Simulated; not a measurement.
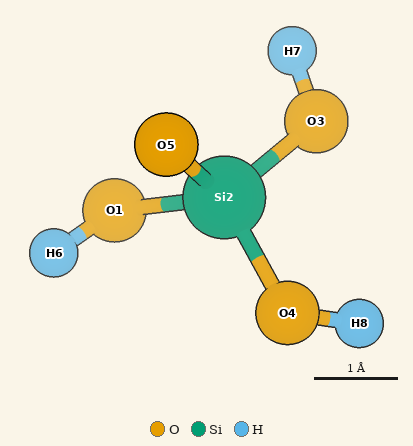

Fig. 1: The structure as given in the input (ball-and-stick view, seen at a tilt; atoms are numbered from 1 in the order of the input).

Single-point calculation of SiH3O4

- system: SiH3O4, multiplicity 2
- method: MP2/def2-SVP, UHF

The geometry was optimised with r2SCAN/def2-SVP.

Input file
```yaml
crystal:
  periodic: [false, false, false]
  atoms:
    - symbol: O
      position_ang: [-0.908518, 1.087201, -1.756294]
    - symbol: Si
      position_ang: [-0.895372, -0.434153, -1.103679]
    - symbol: O
      position_ang: [-1.264430, -1.509808, -2.289807]
    - symbol: O
      position_ang: [-1.970415, -0.705050, 0.107694]
    - symbol: O
      position_ang: [0.644060, -0.485860, -0.473584]
    - symbol: H
      position_ang: [-0.691041, 1.809916, -1.153509]
    - symbol: H
      position_ang: [-0.748383, -1.466569, -3.102983]
    - symbol: H
      position_ang: [-2.705081, -1.289987, -0.114278]
basis:
  gaussian:
    orbitals: def2-SVP
correlation:
  method: mp2
  frozen_orbitals: {H: 0, O: 1, Si: 5}
magnetization:
  spin_polarized: true
  initial_magnetization: 1
```

Hardware: 8 threads of AMD EPYC (Zen 5), 32 GiB of memory available, shared host.

Launch command:
```bash
dft run job.yaml --threads 8 --pin off --max-ram 17400MiB --events-out events.jsonl --progress --plain --runs-dir runs
```

Log
```
Functional definition: HF
  name "HF"
  exchange = exact_x
  correlation = 0
835 factors; integrals over basis functions are off by at most 5.9e-4 eV
mean field evaluation 1: about -16047.7795 eV, gradient 3.4e1 eV
mean field evaluation 2: about -16047.7817 eV, gradient 3.4e1 eV
mean field evaluation 4: about -16052.9461 eV, gradient 3.4e0 eV
mean field evaluation 8: about -16053.1037 eV, gradient 2.0e-1 eV
mean field evaluation 16: about -16053.1108 eV, gradient 1.3e-6 eV
mean field evaluation 32: about -16053.1106 eV, gradient 4.6e-2 eV
mean field -16053.11075791 eV, -589.9409391638 hartree, gradient 1.3e-6 eV, S^2 0.755056; 3 other end points of the search recorded, 0 dependent functions left out
9 core orbitals not correlated: weight in the atoms' cores, before any rotation towards them, 1.000 or more for the frozen orbitals, at most 0.000 for the correlated occupied ones
reference -16053.11075791 eV, -589.9409391638 hartree; 16, 15 occupied and 64, 65 virtual orbitals, 835 factors
second order -21.31319608 eV of doubles, -0.00000000 eV of singles
Total energy: -16074.42395398 eV, -590.7241846729 hartree
```

Key numbers

| quantity | value |
| --- | --- |
| outcome | converged |
| total energy | −590.724185 hartree |
| SCF energy | −589.940939 hartree |
| MP2 energy | −590.724185 hartree |
| correlation energy | −0.783246 hartree |
| basis functions | 89 |
| ⟨S²⟩ | 0.755 |
| SCF solution under orbital rotations | stable |
| peak memory | 0.21 GiB |

The run behind this (8 atoms in its input) took 0.38 s of wall time on 8 threads of AMD EPYC 9R45 (Zen 5). The machine was shared with other jobs. The program was a development build.
